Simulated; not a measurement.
# AlH8NOSi2: molecular dynamics, part 2 of 2

The plan is to follow the molecule's vibrations and see whether its bonds hold. The start is relaxed first. Runs: 250 steps of 0.5 fs under a Nosé-Hoover thermostat at 700 K; 250 steps of 0.5 fs at constant energy, with velocities drawn for 1000 K. SMILES of the start: O[SiH2]N[SiH2][AlH2].

RKS BHLYP/STO-3G. The steps go on from the part before.

## Step 8: Snapshots as a file

Extended XYZ, with forces in eV/Å:

```xyz
13
time_fs=15.5 T=427 dE=0.5091
O    -2.266    0.105    1.935   -0.188    0.348   -0.613
Si   -1.709    1.028    0.586    1.270   -0.574    2.143
N    -0.061    0.592    0.272    0.975    1.491    0.725
Si    0.406   -0.916   -0.500    0.473    0.346   -1.125
Al    2.628   -0.776   -1.498   -3.105   -0.237    1.131
H    -1.663    0.354    2.704    0.000    0.040   -0.270
H    -1.664    2.400    0.979   -0.283    0.369   -0.181
H    -2.597    0.749   -0.469   -0.368   -0.114   -0.571
H     0.661    1.217    0.784   -1.589   -1.767   -1.345
H    -0.772   -1.154   -1.384    1.264    0.207    0.413
H     0.229   -1.993    0.438    0.282   -0.127    0.183
H     2.907   -1.671   -2.597    0.462   -0.659   -0.819
H     3.537    0.247   -1.034    0.808    0.677    0.328
13
time_fs=31.0 T=792 dE=0.5456
O    -2.200    0.090    1.893   -0.347   -0.361    1.875
Si   -1.712    1.025    0.631   -1.280    0.396   -3.045
N    -0.121    0.610    0.231    3.656    1.480    1.272
Si    0.439   -0.863   -0.514    1.173   -0.364   -0.922
Al    2.563   -0.812   -1.466   -0.226    0.276    0.739
H    -1.555    0.345    2.626   -0.380   -0.345    0.122
H    -1.997    2.445    0.761    0.510   -0.366    0.340
H    -2.502    0.561   -0.521    0.330    0.296    0.891
H     0.697    1.072    0.788   -2.382   -0.926   -1.343
H    -0.378   -1.151   -1.661   -0.626   -0.176    0.488
H     0.407   -1.959    0.437   -0.389    0.080   -0.276
H     3.031   -1.606   -2.615   -0.262   -0.349   -0.382
H     3.636    0.008   -0.875    0.222    0.358    0.241
13
time_fs=47.0 T=923 dE=1.3764
O    -2.191    0.025    1.992    0.183    0.875   -1.171
Si   -1.737    1.000    0.585    1.181   -0.893    2.550
N    -0.055    0.702    0.140   -0.588   -0.152    0.033
Si    0.530   -0.796   -0.602   -3.887    0.471    3.559
Al    2.489   -0.849   -1.379    3.812   -0.647   -1.559
H    -1.558    0.178    2.767    0.061    0.371   -0.649
H    -1.690    2.442    0.949   -0.685   -1.065   -0.491
H    -2.737    0.464   -0.332    0.652    0.796   -0.022
H     0.622    1.206    0.743   -0.356   -0.119   -0.247
H    -0.608   -1.127   -1.300   -1.123   -0.245   -1.960
H     0.336   -1.907    0.328    0.734    0.330    0.233
H     2.468   -1.792   -2.630    0.910    1.132    1.158
H     3.604   -0.173   -0.499   -0.894   -0.853   -1.434
13
time_fs=62.5 T=1043 dE=1.8754
O    -2.162    0.029    1.990    0.371   -1.186    0.484
Si   -1.706    0.894    0.641    0.693    3.642    0.080
N    -0.095    0.827    0.024   -5.532   -3.512   -2.399
Si    0.359   -0.704   -0.590    3.109   -0.792   -2.284
Al    2.590   -0.924   -1.349    2.608   -0.085   -1.829
H    -1.429    0.325    2.617   -0.372   -0.352    0.361
H    -1.957    2.239    1.081    0.446    0.239    0.017
H    -2.485    0.850   -0.483   -1.585   -1.285   -1.275
H     0.539    1.329    0.482    4.742    3.524    3.215
H    -0.529   -1.132   -1.698    0.242    0.200    1.433
H     0.500   -1.598    0.501   -1.042   -0.866    0.426
H     3.020   -1.579   -2.745   -1.293    0.622    1.652
H     4.052   -0.555   -0.793   -2.387   -0.149    0.119
13
time_fs=78.0 T=799 dE=1.6083
O    -2.098   -0.066    1.993    0.569    0.385    0.420
Si   -1.724    0.958    0.678   -0.724   -2.169    0.616
N    -0.183    0.944   -0.065    0.406   -1.322   -0.371
Si    0.347   -0.694   -0.602   -0.452    0.083   -2.139
Al    2.708   -0.987   -1.368   -3.449    0.416    1.476
H    -1.641    0.193    2.846    0.268    0.340    0.079
H    -2.011    2.306    0.982   -0.560    0.694    0.042
H    -2.573    0.068   -0.075   -0.139    1.315   -1.143
H     0.538    1.485    0.411    0.397    0.444    0.256
H    -0.722   -1.026   -1.614    1.547    0.651    0.351
H    -0.300   -1.522    0.356    0.827   -0.709    0.937
H     2.736   -1.554   -2.757    0.780    0.176    0.374
H     3.568   -0.542   -0.213    0.529   -0.305   -0.898
13
time_fs=94.0 T=536 dE=1.1567
O    -1.994   -0.103    2.038   -0.191    0.172   -1.286
Si   -1.804    0.969    0.695    0.506    1.017   -1.415
N    -0.173    0.928   -0.102    1.101    0.578    1.958
Si    0.413   -0.683   -0.664    1.049    0.450    0.611
Al    2.607   -1.004   -1.300   -0.707    0.759    0.583
H    -1.591    0.381    2.814    0.163    0.247    0.179
H    -2.248    2.316    1.048    0.831   -0.434    0.344
H    -2.696    0.762   -0.454    0.360   -0.943    1.067
H     0.626    1.516    0.387   -2.315   -1.633   -0.938
H    -0.327   -0.926   -1.832   -0.952   -0.466   -0.447
H     0.193   -1.766    0.297   -0.458    0.525   -0.360
H     3.179   -1.438   -2.530   -0.277   -0.753   -1.990
H     3.783   -0.784   -0.518    0.891    0.481    1.695
13
time_fs=109.5 T=354 dE=0.8591
O    -1.913   -0.074    1.986   -0.393   -0.132    0.364
Si   -1.796    0.974    0.667    0.400   -0.102    1.351
N    -0.255    0.811   -0.037    2.384    1.883    0.862
Si    0.449   -0.647   -0.725   -1.805   -0.531    1.618
Al    2.582   -0.987   -1.251   -0.621    0.348   -0.175
H    -1.540    0.464    2.742    0.133   -0.205    0.312
H    -1.742    2.296    1.273   -0.686   -0.100   -0.691
H    -2.851    0.530   -0.162   -0.408    0.384   -0.643
H     0.414    1.338    0.638   -1.078   -1.234   -1.807
H    -0.474   -1.063   -1.732   -0.119    0.071   -0.301
H     0.200   -1.633    0.332    0.180   -0.010   -0.512
H     2.621   -1.546   -2.595    0.908   -0.388   -0.689
H     3.536   -0.804   -0.176    1.107    0.016    0.310
13
time_fs=125.0 T=472 dE=0.5741
O    -1.899   -0.071    1.992   -0.557   -0.089    0.340
Si   -1.783    0.979    0.678    0.342    0.033   -0.603
N    -0.209    0.798   -0.021   -0.926   -0.042   -0.035
Si    0.368   -0.659   -0.723   -0.105   -1.594   -1.730
Al    2.596   -0.964   -1.237    1.522   -0.536   -0.433
H    -1.353    0.274    2.760    0.023    0.187   -0.306
H    -2.056    2.353    0.874    0.317    0.633    0.821
H    -2.810    0.667   -0.252   -0.059   -0.826   -0.155
H     0.509    1.340    0.424    0.781    0.861    0.554
H    -0.539   -0.971   -1.857    0.768    0.382    0.787
H     0.169   -1.824    0.104   -0.283    0.163    0.352
H     3.145   -1.658   -2.481   -0.898    0.440    0.318
H     3.806   -0.833   -0.325   -0.925    0.389    0.089
```

On run 1: Against a set 700 K the second half averages 698 K, going from 1043 to 472 K over that half. The conserved energy strays from its start by at most 1.42 meV/atom, 1.9 % of the mean kinetic energy, so a step of 0.5 fs is short enough over this time. The bonding pattern survives the run.

## Step 9: Run 2

250 steps of 0.5 fs at constant energy, with velocities drawn for 1000 K, starting from the last frame of an earlier run, with new velocities.

input.yaml

```yaml
crystal:
  periodic: [false, false, false]
  atoms:
    - { symbol: O, position_ang: [-1.899404, -0.071228, 1.991941] }
    - { symbol: Si, position_ang: [-1.782586, 0.97863, 0.678212] }
    - { symbol: "N", position_ang: [-0.209003, 0.797901, -0.020708] }
    - { symbol: Si, position_ang: [0.367589, -0.659327, -0.723347] }
    - { symbol: Al, position_ang: [2.59559, -0.963938, -1.237088] }
    - { symbol: H, position_ang: [-1.352651, 0.273781, 2.76033] }
    - { symbol: H, position_ang: [-2.056344, 2.352853, 0.873783] }
    - { symbol: H, position_ang: [-2.809707, 0.667098, -0.2519] }
    - { symbol: H, position_ang: [0.50917, 1.340425, 0.423979] }
    - { symbol: H, position_ang: [-0.538577, -0.971256, -1.857205] }
    - { symbol: H, position_ang: [0.16865, -1.824007, 0.104052] }
    - { symbol: H, position_ang: [3.145224, -1.658257, -2.481114] }
    - { symbol: H, position_ang: [3.805806, -0.833167, -0.324724] }
basis:
  gaussian: { orbitals: STO-3G }
hamiltonian:
  xc: { name: BHLYP }
md:
  timestep: 0.5
  n_steps: 250
  ensemble: nve
  temperature: 1000.0
  initial_velocities: maxwell_boltzmann
  seed: 177047
scf:
  lower_state_search: "off"
```

On the command line:

```
> dft run input.yaml --threads 1 --pin off --max-ram 2048MiB --backend cpu --events-out ev --progress --plain --runs-dir out
```

What it wrote, cut to the lines that bear on the results:

```text
Warning: RAYON_NUM_THREADS=1 ignored (pool sized by the plan → 1); use --threads N
[...]
Functional definition: BHLYP
[...]
601 factors; integrals over basis functions are off by at most 1.9e-5 eV
[...]
mean field -25707.89323098 eV, -944.7476508027 hartree, gradient 3.4e-6 eV, S^2 0.000000; 0 other end points of the search recorded, 0 dependent functions left out
[...]
reference -25707.89338832 eV, -944.7476565848 hartree; 32, 32 occupied and 13, 13 virtual orbitals, 601 factors
[...]
md step    54: t =    27.00 fs  T =   818.9 K  F+E_penalty+E_count = -25707.63351434 eV  E_kin = 1.164294 eV  conserved = -25706.46922031 eV  (18 SCF iters)
[...]
md step    72: t =    36.00 fs  T =   766.2 K  F+E_penalty+E_count = -25707.55928141 eV  E_kin = 1.089374 eV  conserved = -25706.46990769 eV  (18 SCF iters)
md step    73: t =    36.50 fs  T =   776.4 K  F+E_penalty+E_count = -25707.57433087 eV  E_kin = 1.103869 eV  conserved = -25706.47046192 eV  (18 SCF iters)
```

## Step 10: More of the same log: dynamics from the last frame of an earlier run

The log, continued, cut to the lines that bear on the results:

```text
md step    74: t =    37.00 fs  T =   784.2 K  F+E_penalty+E_count = -25707.58588425 eV  E_kin = 1.115037 eV  conserved = -25706.47084716 eV  (18 SCF iters)
[...]
md step    98: t =    49.00 fs  T =   908.4 K  F+E_penalty+E_count = -25707.76215952 eV  E_kin = 1.291682 eV  conserved = -25706.47047740 eV  (17 SCF iters)
[...]
md step   170: t =    85.00 fs  T =   666.2 K  F+E_penalty+E_count = -25707.41824728 eV  E_kin = 0.947269 eV  conserved = -25706.47097805 eV  (18 SCF iters)
md step   171: t =    85.50 fs  T =   673.9 K  F+E_penalty+E_count = -25707.42917685 eV  E_kin = 0.958217 eV  conserved = -25706.47096004 eV  (18 SCF iters)
md step   172: t =    86.00 fs  T =   675.3 K  F+E_penalty+E_count = -25707.43097114 eV  E_kin = 0.960196 eV  conserved = -25706.47077495 eV  (18 SCF iters)
```

## Step 11: More of the same log: dynamics from the last frame of an earlier run

The log, continued, cut to the lines that bear on the results:

```text
md step   173: t =    86.50 fs  T =   672.3 K  F+E_penalty+E_count = -25707.42633348 eV  E_kin = 0.955869 eV  conserved = -25706.47046425 eV  (18 SCF iters)
[...]
md step   192: t =    96.00 fs  T =   815.8 K  F+E_penalty+E_count = -25707.62966142 eV  E_kin = 1.159958 eV  conserved = -25706.46970362 eV  (18 SCF iters)
[...]
Atom 10 at     0.333291    -2.114431     0.409478 Å, force     0.109526     0.500548    -1.262042 eV/Å
Atom 11 at     3.120835     0.704853    -1.375588 Å, force     0.472428     0.949919    -0.074457 eV/Å
Atom 12 at     3.375094    -1.800707    -1.974442 Å, force    -0.315673     0.652233     0.106149 eV/Å
Dipole moment:     0.116167     0.163603    -0.201673 e Å
Checks for a lower state left out: stability, starts, cluster_reference, orbital_swaps, neighbouring_geometries, increment
```

It took 9.7 min on 1 thread of Arm Neoverse V1, shared host; peak memory 0.1 GiB.

## Step 12: Frames and traces

The trajectory, every 13 steps (energies from step 0):

| time (fs) | T (K) | potential energy change (meV/atom) | total energy change (meV/atom) |
| --- | --- | --- | --- |
| 0.0 | 1000 | 0.0 | 0.00 |
| 6.5 | 881 | 13.0 | 0.02 |
| 13.0 | 687 | 34.3 | 0.09 |
| 19.5 | 820 | 19.7 | 0.01 |
| 26.0 | 918 | 9.0 | 0.07 |
| 32.5 | 842 | 17.3 | 0.00 |
| 39.0 | 760 | 26.4 | 0.12 |
| 45.5 | 953 | 5.1 | 0.01 |
| 52.0 | 808 | 21.1 | 0.12 |
| 58.5 | 840 | 17.5 | 0.05 |
| 65.0 | 789 | 23.2 | 0.08 |
| 71.5 | 673 | 35.9 | 0.09 |
| 78.0 | 904 | 10.5 | 0.01 |
| 84.5 | 652 | 38.1 | 0.05 |
| 91.0 | 892 | 11.8 | -0.01 |
| 97.5 | 891 | 11.9 | -0.02 |
| 104.0 | 827 | 18.9 | -0.02 |
| 110.5 | 694 | 33.4 | -0.05 |
| 117.0 | 721 | 30.5 | 0.01 |
| 123.5 | 907 | 10.1 | -0.06 |
| 125.0 | 794 | 22.6 | 0.11 |

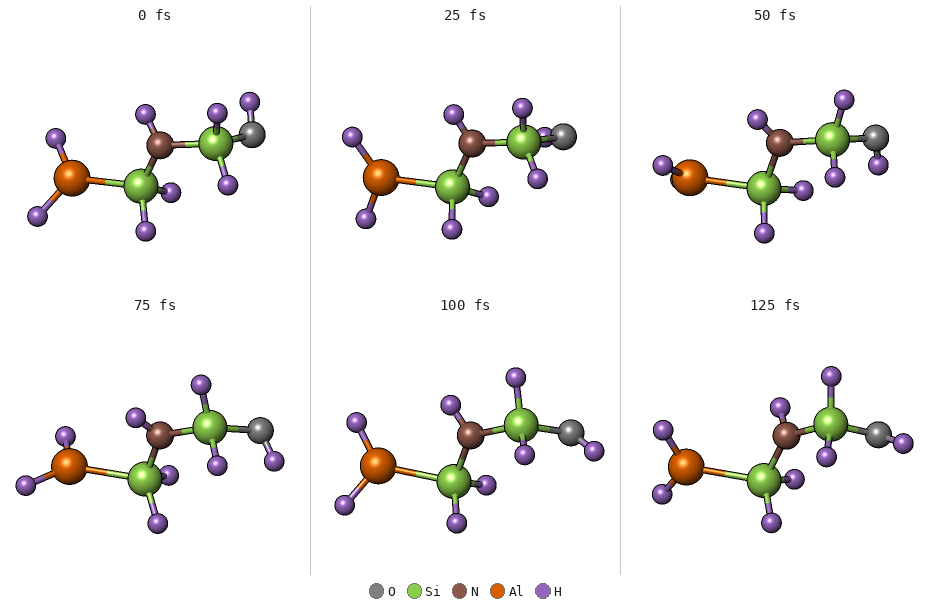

The system at six times, viewed from a free direction. Sticks join atoms within a bonding distance in each frame.

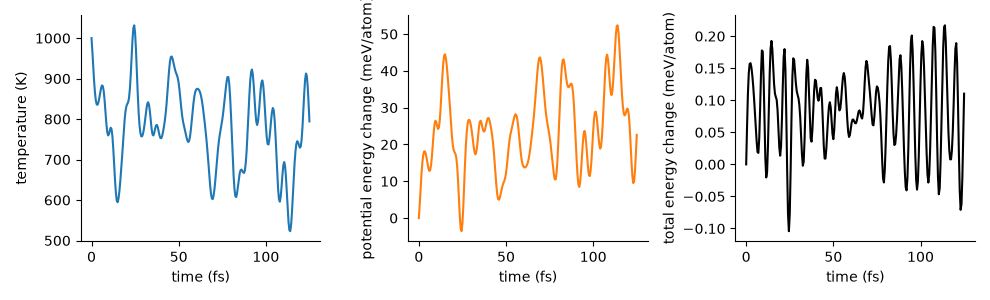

Traces against time; each panel has its own scale.

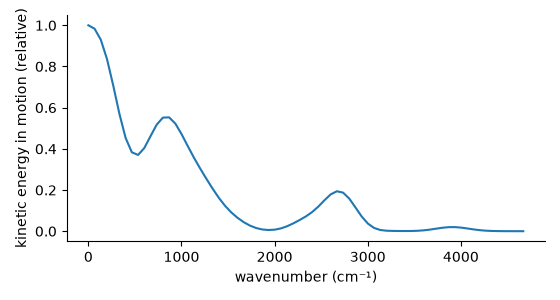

Power spectrum of the mass-weighted velocities; a run of 125 fs resolves no finer than about 530 cm⁻¹.

## Step 13: Positions and forces

Extended XYZ, with forces in eV/Å:

```xyz
13
time_fs=15.5 T=604 dE=0.5654
O    -1.939   -0.063    1.942   -0.461   -0.261    0.190
Si   -1.802    1.050    0.668    2.404   -1.415    0.801
N    -0.173    0.776    0.102    0.337   -1.259   -1.500
Si    0.385   -0.767   -0.730   -1.325    1.436    2.630
Al    2.608   -0.909   -1.240   -0.999   -1.575   -1.388
H    -0.976   -0.180    2.185    0.116   -0.225    0.326
H    -1.998    2.301    1.296   -0.207    1.023   -0.458
H    -2.699    0.609   -0.315   -0.879    0.290   -0.695
H     0.630    1.370    0.348   -0.629    0.298    0.233
H    -0.454   -0.986   -1.905    0.233   -0.006    0.558
H     0.035   -1.816    0.302    0.290    0.748   -1.446
H     2.403   -2.124   -2.255    1.538    1.475    1.089
H     3.793   -0.094   -0.765   -0.417   -0.530   -0.340
13
time_fs=31.0 T=807 dE=0.2747
O    -2.001   -0.078    1.951   -0.268    1.340   -0.729
Si   -1.730    1.063    0.652   -1.132    0.236    0.388
N    -0.165    0.665    0.092    0.155    2.851    1.171
Si    0.371   -0.753   -0.630    0.907   -2.362   -0.971
Al    2.573   -0.895   -1.285    1.635   -0.768   -0.766
H    -1.268   -0.737    1.762    0.100   -0.113    0.170
H    -1.647    2.512    0.897   -0.137   -1.038    0.649
H    -2.882    0.983   -0.258    0.814   -0.378    0.272
H     0.458    1.491    0.255   -0.180   -1.384   -0.483
H    -0.389   -0.864   -1.804   -0.481   -0.062   -1.180
H    -0.145   -1.945    0.026    0.299    0.517    0.448
H     3.416   -2.097   -1.906   -1.510    1.274    0.926
H     3.373    0.374   -1.256   -0.200   -0.113    0.105
13
time_fs=47.0 T=939 dE=0.0872
O    -2.092    0.004    1.897   -0.638   -1.191    1.316
Si   -1.671    1.049    0.700   -0.582    0.793   -0.841
N    -0.114    0.690    0.103    1.503    1.095   -0.323
Si    0.370   -0.842   -0.628    1.069    1.876   -1.392
Al    2.572   -0.849   -1.327   -1.691    1.740    0.707
H    -1.979   -0.955    1.635    0.040    0.216   -0.291
H    -1.747    2.295    1.468    0.118   -0.344   -1.013
H    -2.602    0.954   -0.452    0.316    0.291    0.965
H     0.526    1.524    0.042   -0.630   -1.398   -0.055
H    -0.360   -1.014   -1.864   -0.394   -0.146    0.230
H    -0.100   -1.775    0.259   -0.741   -1.632    1.076
H     3.553   -1.861   -1.055    0.982   -0.937   -0.072
H     2.785    0.539   -1.843    0.648   -0.362   -0.309
13
time_fs=62.5 T=863 dE=0.1958
O    -2.226   -0.031    1.942    0.518    0.463   -1.622
Si   -1.619    1.067    0.723    1.426   -0.671    0.349
N    -0.001    0.691    0.093   -0.980   -1.915   -0.107
Si    0.370   -0.919   -0.656   -1.389    1.022    1.110
Al    2.550   -0.747   -1.320   -1.204    0.102   -1.745
H    -2.673   -0.732    1.354    0.216    0.149    0.574
H    -1.634    2.370    1.269    0.131    0.497    0.339
H    -2.546    1.044   -0.344   -0.547   -0.110   -0.547
H     0.686    1.407   -0.185   -0.776    0.369    0.432
H    -0.726   -1.256   -1.599    0.957    0.315    0.374
H     0.144   -1.911    0.405    0.247    0.484   -0.568
H     3.458   -1.664   -0.761    1.582   -1.216    1.274
H     3.033   -0.108   -2.573   -0.182    0.511    0.137
13
time_fs=78.0 T=904 dE=0.1363
O    -2.282    0.007    1.871    0.325    0.089    0.095
Si   -1.537    1.052    0.741   -2.549    0.097    0.814
N    -0.079    0.535    0.126   -0.014    0.442    0.557
Si    0.362   -0.901   -0.628    1.374   -3.483   -0.195
Al    2.544   -0.720   -1.367   -0.072    0.154    1.239
H    -3.082   -0.422    1.424    0.580    0.420   -0.048
H    -1.283    2.376    1.237   -0.144   -0.134    0.349
H    -2.518    1.169   -0.285   -0.296    0.192   -0.466
H     0.422    1.360   -0.142    1.196    0.771   -0.321
H    -0.664   -1.338   -1.557    0.106    0.155    0.194
H     0.443   -2.024    0.392   -0.485    1.379   -1.089
H     3.478   -0.791   -0.166   -0.125   -0.010   -0.860
H     3.025   -0.400   -2.725    0.105   -0.072   -0.268
13
time_fs=94.0 T=818 dE=0.2606
O    -2.304    0.040    1.820   -1.406   -1.275    0.337
Si   -1.589    1.098    0.772    1.842    1.162   -0.841
N    -0.048    0.489    0.156   -2.433   -0.216    0.183
Si    0.416   -1.008   -0.641    0.118    1.473    0.752
Al    2.544   -0.691   -1.382    1.531    1.924    0.380
H    -3.261   -0.079    1.524    0.403   -0.130    0.160
H    -1.189    2.176    1.714   -0.400   -0.247   -1.345
H    -2.497    1.488   -0.357    0.666   -0.180    1.220
H     0.606    1.240    0.252    1.452    0.589   -0.062
H    -0.535   -1.245   -1.658   -0.495   -0.283   -0.574
H     0.196   -1.996    0.334   -0.056   -1.030    0.412
H     3.538    0.176   -0.469   -1.257   -1.486   -1.177
H     2.868   -0.787   -2.855    0.035   -0.300    0.554
13
time_fs=109.5 T=662 dE=0.4818
O    -2.397   -0.042    1.819    1.087    1.982   -1.357
Si   -1.558    1.183    0.788   -1.169   -1.547   -0.021
N    -0.066    0.484    0.153    0.140   -1.137    0.485
Si    0.429   -1.087   -0.612   -0.187    3.247   -1.695
Al    2.553   -0.612   -1.420    0.975   -1.105   -0.122
H    -3.362    0.102    1.549    0.158   -0.063    0.147
H    -1.221    2.453    1.372    0.200   -0.394    0.657
H    -2.556    1.632   -0.200    0.794   -0.803    0.207
H     0.740    0.689    0.782   -0.665    0.551   -0.043
H    -0.409   -1.251   -1.779    0.014    0.194    0.177
H     0.194   -2.296    0.017   -0.169   -1.187    1.419
H     3.634    0.412   -0.991   -1.191   -0.687   -0.309
H     2.940   -1.692   -2.443    0.012    0.950    0.455
13
time_fs=125.0 T=794 dE=0.2940
O    -2.375    0.066    1.698   -1.199   -2.063    1.748
Si   -1.549    1.134    0.806    1.458   -0.499   -0.564
N    -0.123    0.390    0.269    3.025   -0.182    1.411
Si    0.426   -1.030   -0.617   -0.961   -0.202    0.003
Al    2.557   -0.625   -1.463   -0.464   -1.867    0.183
H    -3.348    0.243    1.670   -0.352    0.142   -0.078
H    -1.203    2.181    1.693    0.127    1.033   -0.152
H    -2.276    1.344   -0.350   -1.044    1.155   -1.235
H     0.635    0.425    1.016   -1.294    0.665   -0.711
H    -0.555   -1.233   -1.688    0.438   -0.284    0.625
H     0.333   -2.114    0.409    0.110    0.500   -1.262
H     3.121    0.705   -1.376    0.472    0.950   -0.074
H     3.375   -1.801   -1.974   -0.316    0.652    0.106
```

Reading of run 2. The temperature starts at 1000 K and averages 746 K in the second half, where it ranges from 523 to 923 K. The total energy strays from its start by at most 0.22 meV/atom, 0.3 % of the mean kinetic energy, so a step of 0.5 fs is short enough over this time. No bond forms or breaks.

## Step 14: What came out

What follows sums up all 2 parts.

| quantity | value |
| --- | --- |
| relaxation of the start | 26 moves, 0.765 eV lower |
| run 1: length | 250 steps of 0.5 fs |
| run 1: temperature, first and last step | 700 and 472 K |
| run 1: temperature, second half | mean 698 K, from 260 to 1348 K |
| run 1: potential energy, second half | +84 meV/atom from this run's first step |
| run 1: largest change of the conserved energy | 1.42 meV/atom |
| run 1: bonds formed or broken | 0 |
| run 2: length | 250 steps of 0.5 fs |
| run 2: temperature, first and last step | 1000 and 794 K |
| run 2: temperature, second half | mean 746 K, from 523 to 923 K |
| run 2: potential energy, second half | +28 meV/atom from this run's first step |
| run 2: largest change of the total energy | 0.22 meV/atom |
| run 2: bonds formed or broken | 0 |

In words: Mean temperatures of the second halves: 698 K, 746 K. No bond formed or broke in any run. 125 fs on 13 atoms is far too short and small for converged averages. The nuclei move classically, without zero-point motion, which matters most for hydrogen. The basis is very small, so the numbers are rough.
